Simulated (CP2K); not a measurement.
# NEXAFS of 3-methoxypyridine from linear-response TDDFT, part 2 of 2

Where do the core excitations of 3-methoxypyridine lie (N K edge), and which settings decide that?

CP2K 2026.2; core excitations of 3-methoxypyridine by linear-response TDDFT with core-valence separation.

So far. Step 4 (GW2X correction, N K edge): Against PBEh(45%) in aug-cc-pVDZ, the leading line moves by +4.82 eV, to 399.60 eV. Step 5 (Another functional, N K edge): For N7 the rule picks another line of the list in the two runs, so no shift is given.

### Step 6. GW2X on another functional, N K edge

Level of this step: core excitations by linear-response TDDFT with core-valence separation, all-electron GAPW, BHandHLYP, GW2X correction of the core level (CP2K).

Changed: functional from PBEh(45%) to BHandHLYP and GW2X switched on. The orbitals of the earlier run with this functional and basis are copied in, so most of the SCF is skipped.

run.inp

```
&GLOBAL
  PROJECT mol
  RUN_TYPE ENERGY
  PRINT_LEVEL LOW
  PREFERRED_DIAG_LIBRARY SCALAPACK
&END GLOBAL
&FORCE_EVAL
  &DFT
    BASIS_SET_FILE_NAME EMSL_BASIS_SETS
    POTENTIAL_FILE_NAME POTENTIAL
    AUTO_BASIS RI_XAS MEDIUM
    CHARGE 0
    &MGRID
      CUTOFF 300
      REL_CUTOFF 50
      NGRIDS 5
    &END MGRID
    &QS
      METHOD GAPW
    &END QS
    &POISSON
      PERIODIC NONE
      PSOLVER WAVELET
    &END POISSON
    &SCF
      SCF_GUESS RESTART
      EPS_SCF 1.0E-07
      MAX_SCF 60
    &END SCF
    &XC
      &XC_FUNCTIONAL
        &HYB_GGA_XC_BHANDHLYP
        &END HYB_GGA_XC_BHANDHLYP
      &END XC_FUNCTIONAL
      &HF
        FRACTION 0.5
        &MEMORY
          MAX_MEMORY 4800
        &END MEMORY
      &END HF
    &END XC
    &XAS_TDP
      &DONOR_STATES
        DEFINE_EXCITED BY_INDEX
        ATOM_LIST 7
        STATE_TYPES 1s
        N_SEARCH 8
        LOCALIZE
      &END DONOR_STATES
      TAMM_DANCOFF T
      N_EXCITED 30
      GRID N 150 200
      &KERNEL
        RI_REGION 3
        &XC_FUNCTIONAL
          &HYB_GGA_XC_BHANDHLYP
          &END HYB_GGA_XC_BHANDHLYP
        &END XC_FUNCTIONAL
        &EXACT_EXCHANGE
          FRACTION 0.5
        &END EXACT_EXCHANGE
      &END KERNEL
      &GW2X
      &END GW2X
    &END XAS_TDP
    &LOCALIZE
    &END LOCALIZE
  &END DFT
  &SUBSYS
    &CELL
      ABC 16 16 16
      PERIODIC NONE
    &END CELL
    &TOPOLOGY
      &CENTER_COORDINATES
      &END CENTER_COORDINATES
    &END TOPOLOGY
    &COORD
      C    -2.464612   -0.548433   -0.080769
      O    -1.649163    0.628200   -0.170940
      C    -0.293255    0.458397   -0.073335
      C     0.365260   -0.762914    0.102507
      C     1.761753   -0.746211    0.187000
      C     2.437547    0.468585    0.095098
      N     1.807570    1.649545   -0.076668
      C     0.476077    1.635315   -0.159085
      H    -2.236619   -1.254297   -0.895079
      H    -2.332887   -1.050841    0.890183
      H    -3.498515   -0.201188   -0.175644
      H    -0.180232   -1.701760    0.173355
      H     2.314875   -1.675450    0.322562
      H     3.526594    0.509394    0.160297
      H    -0.034392    2.591658   -0.299481
    &END COORD
    &KIND C
      BASIS_SET aug-cc-pVDZ
      POTENTIAL ALL
    &END KIND
    &KIND O
      BASIS_SET aug-cc-pVDZ
      POTENTIAL ALL
    &END KIND
    &KIND N
      BASIS_SET aug-cc-pVDZ
      POTENTIAL ALL
    &END KIND
    &KIND H
      BASIS_SET aug-cc-pVDZ
      POTENTIAL ALL
    &END KIND
  &END SUBSYS
&END FORCE_EVAL
```

Run with:

```console
$ OMP_NUM_THREADS=2 cp2k.psmp -i run.inp -o run.out
```

Numbers of over 12 decimals in the logs are rounded to 6 here.

What it wrote:

```text
 [... SCF ...]
 Total energy:                                              -362.631262
 [...]
  # Start of calculations for donor state of type 1s for atom   7 of kind N
    The following localized MO(s) have been associated with the donor state(s)
    based on the overlap with the components of a minimal STO basis:
                                             Spin   MO index     overlap(sum)
                                                1          2          0.99224
[...]
4                        0.000072
      Final GW2X shift for this donor MO (eV):   1.945893
    Calculations done:
    First singlet XAS excitation energy (eV):                398.227034
    Ionization potentials for XPS (GW2X):                    405.171867
  !===========================================================================!
  !     End of TDDFPT driven X-rays absorption spectroscopy calculations      !
  !===========================================================================!
 ENERGY| Total FORCE_EVAL ( QS ) energy [hartree]           -360.596693
```

The job ended after 56 s (2 threads of Arm Neoverse V1, shared host; peak memory 4.1 GiB; 99 s of CPU time).

The closing ENERGY line (-360.597 Ha) differs from the SCF total energy (-362.631 Ha); it is printed after the GW2X step and isn't used here.

For N7 the rule picks another line of the list in the two runs, so no shift is given.

```
atom  GW2X shift (eV)  core ionisation energy (eV)  leading line (eV)  term value (eV)
  N7             1.95                       405.17             399.04             6.13
```

### Step 7. Another basis, N K edge

Changed: basis from aug-cc-pVDZ to 6-31G*.

run.inp

```
&GLOBAL
  PROJECT mol
  RUN_TYPE ENERGY
  PRINT_LEVEL LOW
  PREFERRED_DIAG_LIBRARY SCALAPACK
&END GLOBAL
&FORCE_EVAL
  &DFT
    BASIS_SET_FILE_NAME EMSL_BASIS_SETS
    POTENTIAL_FILE_NAME POTENTIAL
    AUTO_BASIS RI_XAS MEDIUM
    CHARGE 0
    &MGRID
      CUTOFF 300
      REL_CUTOFF 50
      NGRIDS 5
    &END MGRID
    &QS
      METHOD GAPW
    &END QS
    &POISSON
      PERIODIC NONE
      PSOLVER WAVELET
    &END POISSON
    &SCF
      SCF_GUESS ATOMIC
      EPS_SCF 1.0E-07
      MAX_SCF 60
    &END SCF
    &XC
      &XC_FUNCTIONAL
        &HYB_GGA_XC_PBEH
          _BETA 0.45
        &END HYB_GGA_XC_PBEH
      &END XC_FUNCTIONAL
      &HF
        FRACTION 0.45
        &MEMORY
          MAX_MEMORY 4800
        &END MEMORY
      &END HF
    &END XC
    &XAS_TDP
      &DONOR_STATES
        DEFINE_EXCITED BY_INDEX
        ATOM_LIST 7
        STATE_TYPES 1s
        N_SEARCH 8
        LOCALIZE
      &END DONOR_STATES
      TAMM_DANCOFF T
      N_EXCITED 30
      GRID N 150 200
      &KERNEL
        RI_REGION 3
        &XC_FUNCTIONAL
          &HYB_GGA_XC_PBEH
            _BETA 0.45
          &END HYB_GGA_XC_PBEH
        &END XC_FUNCTIONAL
        &EXACT_EXCHANGE
          FRACTION 0.45
        &END EXACT_EXCHANGE
      &END KERNEL
    &END XAS_TDP
    &LOCALIZE
    &END LOCALIZE
  &END DFT
  &SUBSYS
    &CELL
      ABC 16 16 16
      PERIODIC NONE
    &END CELL
    &TOPOLOGY
      &CENTER_COORDINATES
      &END CENTER_COORDINATES
    &END TOPOLOGY
    &COORD
      C    -2.464612   -0.548433   -0.080769
      O    -1.649163    0.628200   -0.170940
      C    -0.293255    0.458397   -0.073335
      C     0.365260   -0.762914    0.102507
      C     1.761753   -0.746211    0.187000
      C     2.437547    0.468585    0.095098
      N     1.807570    1.649545   -0.076668
      C     0.476077    1.635315   -0.159085
      H    -2.236619   -1.254297   -0.895079
      H    -2.332887   -1.050841    0.890183
      H    -3.498515   -0.201188   -0.175644
      H    -0.180232   -1.701760    0.173355
      H     2.314875   -1.675450    0.322562
      H     3.526594    0.509394    0.160297
      H    -0.034392    2.591658   -0.299481
    &END COORD
    &KIND C
      BASIS_SET 6-31G*
      POTENTIAL ALL
    &END KIND
    &KIND O
      BASIS_SET 6-31G*
      POTENTIAL ALL
    &END KIND
    &KIND N
      BASIS_SET 6-31G*
      POTENTIAL ALL
    &END KIND
    &KIND H
      BASIS_SET 6-31G*
      POTENTIAL ALL
    &END KIND
  &END SUBSYS
&END FORCE_EVAL
```

What it wrote:

```text
 [... SCF ...]
 Total energy:                                              -362.404073
 [...]
  # Start of calculations for donor state of type 1s for atom   7 of kind N
    The following localized MO(s) have been associated with the donor state(s)
    based on the overlap with the components of a minimal STO basis:
                                             Spin   MO index     overlap(sum)
                                                1          2          0.99686
    The next best overlap for spin 1 is 0.00000 for MO with index    1
    Mulliken population analysis retricted to the associated MO(s) yields:
                                                  Spin  MO index     charge
                                                     1         2      0.997
    Calculations done:
    First singlet XAS excitation energy (eV):                394.810089
  !===========================================================================!
  !     End of TDDFPT driven X-rays absorption spectroscopy calculations      !
  !===========================================================================!
 ENERGY| Total FORCE_EVAL ( QS ) energy [hartree]           -362.404073
```

Run time: 92 s. Hardware: 2 threads; peak memory 2.3 GiB.

Against PBEh(45%) in aug-cc-pVDZ, the leading line moves by +0.03 eV, to 394.81 eV. The next line of N7 over the strength cut lies 6.74 eV higher, against 6.91.

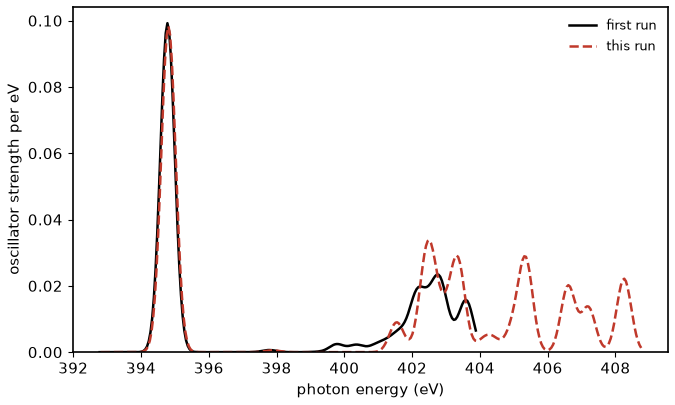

This run beside the first.

### Step 8. Full TDDFT, N K edge

Changed: the Tamm–Dancoff approximation dropped. The orbitals of the earlier run with this functional and basis are copied in, so most of the SCF is skipped.

run.inp

```
&GLOBAL
  PROJECT mol
  RUN_TYPE ENERGY
  PRINT_LEVEL LOW
  PREFERRED_DIAG_LIBRARY SCALAPACK
&END GLOBAL
&FORCE_EVAL
  &DFT
    BASIS_SET_FILE_NAME EMSL_BASIS_SETS
    POTENTIAL_FILE_NAME POTENTIAL
    AUTO_BASIS RI_XAS MEDIUM
    CHARGE 0
    &MGRID
      CUTOFF 300
      REL_CUTOFF 50
      NGRIDS 5
    &END MGRID
    &QS
      METHOD GAPW
    &END QS
    &POISSON
      PERIODIC NONE
      PSOLVER WAVELET
    &END POISSON
    &SCF
      SCF_GUESS RESTART
      EPS_SCF 1.0E-07
      MAX_SCF 60
    &END SCF
    &XC
      &XC_FUNCTIONAL
        &HYB_GGA_XC_PBEH
          _BETA 0.45
        &END HYB_GGA_XC_PBEH
      &END XC_FUNCTIONAL
      &HF
        FRACTION 0.45
        &MEMORY
          MAX_MEMORY 4800
        &END MEMORY
      &END HF
    &END XC
    &XAS_TDP
      &DONOR_STATES
        DEFINE_EXCITED BY_INDEX
        ATOM_LIST 7
        STATE_TYPES 1s
        N_SEARCH 8
        LOCALIZE
      &END DONOR_STATES
      TAMM_DANCOFF F
      N_EXCITED 30
      GRID N 150 200
      &KERNEL
        RI_REGION 3
        &XC_FUNCTIONAL
          &HYB_GGA_XC_PBEH
            _BETA 0.45
          &END HYB_GGA_XC_PBEH
        &END XC_FUNCTIONAL
        &EXACT_EXCHANGE
          FRACTION 0.45
        &END EXACT_EXCHANGE
      &END KERNEL
    &END XAS_TDP
    &LOCALIZE
    &END LOCALIZE
  &END DFT
  &SUBSYS
    &CELL
      ABC 16 16 16
      PERIODIC NONE
    &END CELL
    &TOPOLOGY
      &CENTER_COORDINATES
      &END CENTER_COORDINATES
    &END TOPOLOGY
    &COORD
      C    -2.464612   -0.548433   -0.080769
      O    -1.649163    0.628200   -0.170940
      C    -0.293255    0.458397   -0.073335
      C     0.365260   -0.762914    0.102507
      C     1.761753   -0.746211    0.187000
      C     2.437547    0.468585    0.095098
      N     1.807570    1.649545   -0.076668
      C     0.476077    1.635315   -0.159085
      H    -2.236619   -1.254297   -0.895079
      H    -2.332887   -1.050841    0.890183
      H    -3.498515   -0.201188   -0.175644
      H    -0.180232   -1.701760    0.173355
      H     2.314875   -1.675450    0.322562
      H     3.526594    0.509394    0.160297
      H    -0.034392    2.591658   -0.299481
    &END COORD
    &KIND C
      BASIS_SET aug-cc-pVDZ
      POTENTIAL ALL
    &END KIND
    &KIND O
      BASIS_SET aug-cc-pVDZ
      POTENTIAL ALL
    &END KIND
    &KIND N
      BASIS_SET aug-cc-pVDZ
      POTENTIAL ALL
    &END KIND
    &KIND H
      BASIS_SET aug-cc-pVDZ
      POTENTIAL ALL
    &END KIND
  &END SUBSYS
&END FORCE_EVAL
```

What it wrote:

```text
 [... SCF ...]
 Total energy:                                              -362.456065
 [...]
  # Start of calculations for donor state of type 1s for atom   7 of kind N
    The following localized MO(s) have been associated with the donor state(s)
    based on the overlap with the components of a minimal STO basis:
                                             Spin   MO index     overlap(sum)
                                                1          2          0.99225
    The next best overlap for spin 1 is 0.00000 for MO with index    1
    Mulliken population analysis retricted to the associated MO(s) yields:
                                                  Spin  MO index     charge
                                                     1         2      0.992
    Calculations done:
    First singlet XAS excitation energy (eV):                394.781726
  !===========================================================================!
  !     End of TDDFPT driven X-rays absorption spectroscopy calculations      !
  !===========================================================================!
 ENERGY| Total FORCE_EVAL ( QS ) energy [hartree]           -362.456065
```

Elapsed: 50 s, on 2 threads; peak memory 3.9 GiB.

Against PBEh(45%) in aug-cc-pVDZ, the leading lines stay where they were.

### Step 9. Scalar relativity, N K edge

Changed: relativity from none to ZORA.

run.inp

```
&GLOBAL
  PROJECT mol
  RUN_TYPE ENERGY
  PRINT_LEVEL LOW
  PREFERRED_DIAG_LIBRARY SCALAPACK
&END GLOBAL
&FORCE_EVAL
  &DFT
    BASIS_SET_FILE_NAME EMSL_BASIS_SETS
    POTENTIAL_FILE_NAME POTENTIAL
    AUTO_BASIS RI_XAS MEDIUM
    CHARGE 0
    &MGRID
      CUTOFF 300
      REL_CUTOFF 50
      NGRIDS 5
    &END MGRID
    &QS
      METHOD GAPW
    &END QS
    &POISSON
      PERIODIC NONE
      PSOLVER WAVELET
    &END POISSON
    &SCF
      SCF_GUESS ATOMIC
      EPS_SCF 1.0E-07
      MAX_SCF 60
    &END SCF
    &RELATIVISTIC
      METHOD ZORA
      ZORA_TYPE MP
      TRANSFORMATION ATOM
    &END RELATIVISTIC
    &XC
      &XC_FUNCTIONAL
        &HYB_GGA_XC_PBEH
          _BETA 0.45
        &END HYB_GGA_XC_PBEH
      &END XC_FUNCTIONAL
      &HF
        FRACTION 0.45
        &MEMORY
          MAX_MEMORY 4800
        &END MEMORY
      &END HF
    &END XC
    &XAS_TDP
      &DONOR_STATES
        DEFINE_EXCITED BY_INDEX
        ATOM_LIST 7
        STATE_TYPES 1s
        N_SEARCH 8
        LOCALIZE
      &END DONOR_STATES
      TAMM_DANCOFF T
      N_EXCITED 30
      GRID N 150 200
      &KERNEL
        RI_REGION 3
        &XC_FUNCTIONAL
          &HYB_GGA_XC_PBEH
            _BETA 0.45
          &END HYB_GGA_XC_PBEH
        &END XC_FUNCTIONAL
        &EXACT_EXCHANGE
          FRACTION 0.45
        &END EXACT_EXCHANGE
      &END KERNEL
    &END XAS_TDP
    &LOCALIZE
    &END LOCALIZE
  &END DFT
  &SUBSYS
    &CELL
      ABC 16 16 16
      PERIODIC NONE
    &END CELL
    &TOPOLOGY
      &CENTER_COORDINATES
      &END CENTER_COORDINATES
    &END TOPOLOGY
    &COORD
      C    -2.464612   -0.548433   -0.080769
      O    -1.649163    0.628200   -0.170940
      C    -0.293255    0.458397   -0.073335
      C     0.365260   -0.762914    0.102507
      C     1.761753   -0.746211    0.187000
      C     2.437547    0.468585    0.095098
      N     1.807570    1.649545   -0.076668
      C     0.476077    1.635315   -0.159085
      H    -2.236619   -1.254297   -0.895079
      H    -2.332887   -1.050841    0.890183
      H    -3.498515   -0.201188   -0.175644
      H    -0.180232   -1.701760    0.173355
      H     2.314875   -1.675450    0.322562
      H     3.526594    0.509394    0.160297
      H    -0.034392    2.591658   -0.299481
    &END COORD
    &KIND C
      BASIS_SET aug-cc-pVDZ
      POTENTIAL ALL
    &END KIND
    &KIND O
      BASIS_SET aug-cc-pVDZ
      POTENTIAL ALL
    &END KIND
    &KIND N
      BASIS_SET aug-cc-pVDZ
      POTENTIAL ALL
    &END KIND
    &KIND H
      BASIS_SET aug-cc-pVDZ
      POTENTIAL ALL
    &END KIND
  &END SUBSYS
&END FORCE_EVAL
```

What it wrote:

```text
 [... SCF ...]
 Total energy:                                              -362.692515
 [...]
  # Start of calculations for donor state of type 1s for atom   7 of kind N
    The following localized MO(s) have been associated with the donor state(s)
    based on the overlap with the components of a minimal STO basis:
                                             Spin   MO index     overlap(sum)
                                                1          2          0.98750
    The next best overlap for spin 1 is 0.00000 for MO with index    1
    Mulliken population analysis retricted to the associated MO(s) yields:
                                                  Spin  MO index     charge
                                                     1         2      0.987
    Calculations done:
    First singlet XAS excitation energy (eV):                395.333808
  !===========================================================================!
  !     End of TDDFPT driven X-rays absorption spectroscopy calculations      !
  !===========================================================================!
 ENERGY| Total FORCE_EVAL ( QS ) energy [hartree]           -362.692515
```

It took 3.2 min on 2 threads; peak memory 3.9 GiB; 5.7 min of CPU time.

Against PBEh(45%) in aug-cc-pVDZ, the leading line moves by +0.55 eV, to 395.33 eV.

### Step 10. Another input, N K edge

In this try the input is made faulty on purpose, to show what that does.

run.inp

```
&GLOBAL
  PROJECT mol
  RUN_TYPE ENERGY
  PRINT_LEVEL LOW
  PREFERRED_DIAG_LIBRARY SCALAPACK
&END GLOBAL
&FORCE_EVAL
  &DFT
    BASIS_SET_FILE_NAME EMSL_BASIS_SETS
    POTENTIAL_FILE_NAME POTENTIAL
    AUTO_BASIS RI_XAS MEDIUM
    CHARGE 0
    &MGRID
      CUTOFF 300
      REL_CUTOFF 50
      NGRIDS 5
    &END MGRID
    &QS
      METHOD GAPW
    &END QS
    &POISSON
      PERIODIC NONE
      PSOLVER WAVELET
    &END POISSON
    &SCF
      SCF_GUESS ATOMIC
      EPS_SCF 1.0E-07
      MAX_SCF 60
    &END SCF
    &XC
      &XC_FUNCTIONAL
        &HYB_GGA_XC_PBEH
          _BETA 0.45
        &END HYB_GGA_XC_PBEH
      &END XC_FUNCTIONAL
      &HF
        FRACTION 0.45
        &MEMORY
          MAX_MEMORY 4800
        &END MEMORY
      &END HF
    &END XC
    &XAS_TDP
      &DONOR_STATES
        DEFINE_EXCITED BY_INDEX
        ATOM_LIST 7
        STATE_TYPES 1s
        N_SEARCH 8
        LOCALIZE
      &END DONOR_STATES
      TAMM_DANCOFF T
      N_EXCITED 30
      GRID N 150 200
      &KERNEL
        RI_REGION 3
        &XC_FUNCTIONAL
          &HYB_GGA_XC_PBEH
            _BETA 0.45
          &END HYB_GGA_XC_PBEH
        &END XC_FUNCTIONAL
        &EXACT_EXCHANGE
          FRACTION 0.45
        &END EXACT_EXCHANGE
      &END KERNEL
    &END XAS_TDP
    &LOCALIZE
    &END LOCALIZE
  &END DFT
  &SUBSYS
    &CELL
      ABC 10 10 10
      PERIODIC NONE
    &END CELL
    &TOPOLOGY
      &CENTER_COORDINATES
      &END CENTER_COORDINATES
    &END TOPOLOGY
    &COORD
      C    -2.464612   -0.548433   -0.080769
      O    -1.649163    0.628200   -0.170940
      C    -0.293255    0.458397   -0.073335
      C     0.365260   -0.762914    0.102507
      C     1.761753   -0.746211    0.187000
      C     2.437547    0.468585    0.095098
      N     1.807570    1.649545   -0.076668
      C     0.476077    1.635315   -0.159085
      H    -2.236619   -1.254297   -0.895079
      H    -2.332887   -1.050841    0.890183
      H    -3.498515   -0.201188   -0.175644
      H    -0.180232   -1.701760    0.173355
      H     2.314875   -1.675450    0.322562
      H     3.526594    0.509394    0.160297
      H    -0.034392    2.591658   -0.299481
    &END COORD
    &KIND C
      BASIS_SET aug-cc-pVDZ
      POTENTIAL ALL
    &END KIND
    &KIND O
      BASIS_SET aug-cc-pVDZ
      POTENTIAL ALL
    &END KIND
    &KIND N
      BASIS_SET aug-cc-pVDZ
      POTENTIAL ALL
    &END KIND
    &KIND H
      BASIS_SET aug-cc-pVDZ
      POTENTIAL ALL
    &END KIND
  &END SUBSYS
&END FORCE_EVAL
```

What it wrote:

```text
 [... SCF ...]
 *** WARNING in pw/ps_wavelet_methods.F:234 :: Density non-zero on the ***
 *** edges of the unit cell: wrong results in WAVELET solver           ***
 *** WARNING in pw/ps_wavelet_methods.F:234 :: Density non-zero on the ***
 *** edges of the unit cell: wrong results in WAVELET solver           ***
 *** WARNING in pw/ps_wavelet_methods.F:234 :: Density non-zero on the ***
 *** edges of the unit cell: wrong results in WAVELET solver           ***
 *** WARNING in pw/ps_wavelet_methods.F:234 :: Density non-zero on the ***
[...]
Mulliken population analysis retricted to the associated MO(s) yields:
                                                  Spin  MO index     charge
                                                     1         2      0.992
    Calculations done:
    First singlet XAS excitation energy (eV):                394.783562
  !===========================================================================!
  !     End of TDDFPT driven X-rays absorption spectroscopy calculations      !
  !===========================================================================!
 ENERGY| Total FORCE_EVAL ( QS ) energy [hartree]           -362.456247
[key lines of the parts left out:]
Total energy:                                              -362.456247
```

It took 1.8 min on 2 threads; peak memory 2.6 GiB; 3.5 min of CPU time.

The input has a fault: the box is far too small for the diffuse states. Against PBEh(45%) in aug-cc-pVDZ, the leading lines stay where they were. The next line of N7 over the strength cut lies 7.19 eV higher, against 6.91.

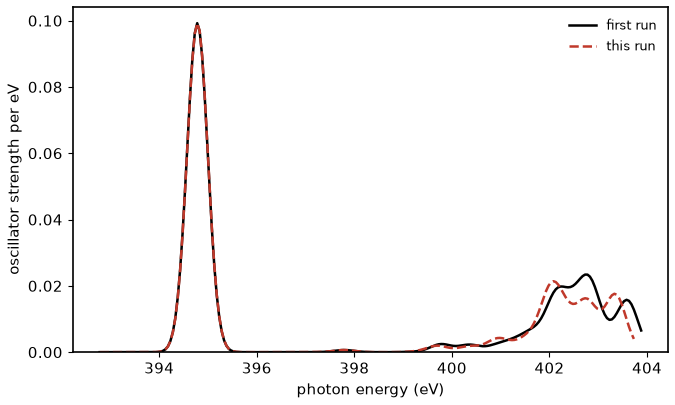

This run beside the first.

### Step 11. The N K edge level by level

```
           level  exact exchange (%)  N7 (eV)
       PBEh(45%)                  45   394.78
       BHandHLYP                  50  397.09*
PBEh(45%) + GW2X                  45   399.60
BHandHLYP + GW2X                  50  399.04*
```

Leading lines; a star marks one with a weaker line over the strength cut below it.

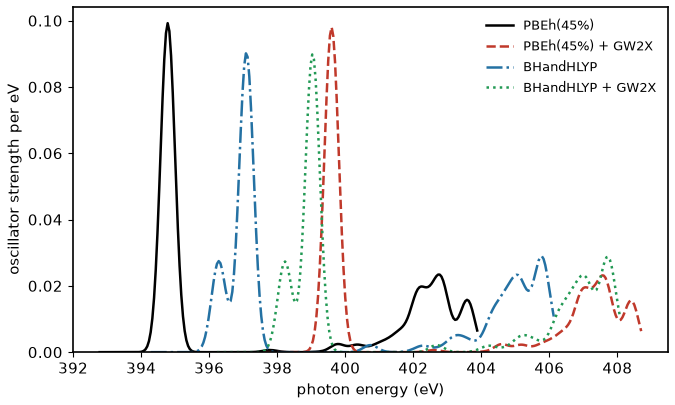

The spectrum at each level.

### Step 12. Summary of results

| Quantity | Value |
| --- | --- |
| N 1s ionisation energy, PBEh(45%) + GW2X | N7 405.40 eV |
| N K edge, leading lines, PBEh(45%) + GW2X | N7 399.60 eV |

**Reading.** ZORA raises the N K line by 0.55 eV in this basis. Lines are vertical, at one geometry, with no vibrational structure. GW2X ionisation energies and lines can be off by 1 to 2 eV either way, and a good line position may hide errors that cancel. These values hold no scalar relativity, about 0.2 eV for N 1s. Rydberg lines, and the discretised continuum above threshold, depend on the basis and the box.

[Banner, clock and machine lines of the logs are left out without a mark of their own.]

[Logs are printed without paths, hosts, clocks, repeated set-up lines and the standing remarks that a program may print on its own settings, such as how far it seeks lower states.]

[Hosts, paths, dates, database ids (printed as entryN), source tags and the programs' standing remarks are cut or masked in the printed files.]
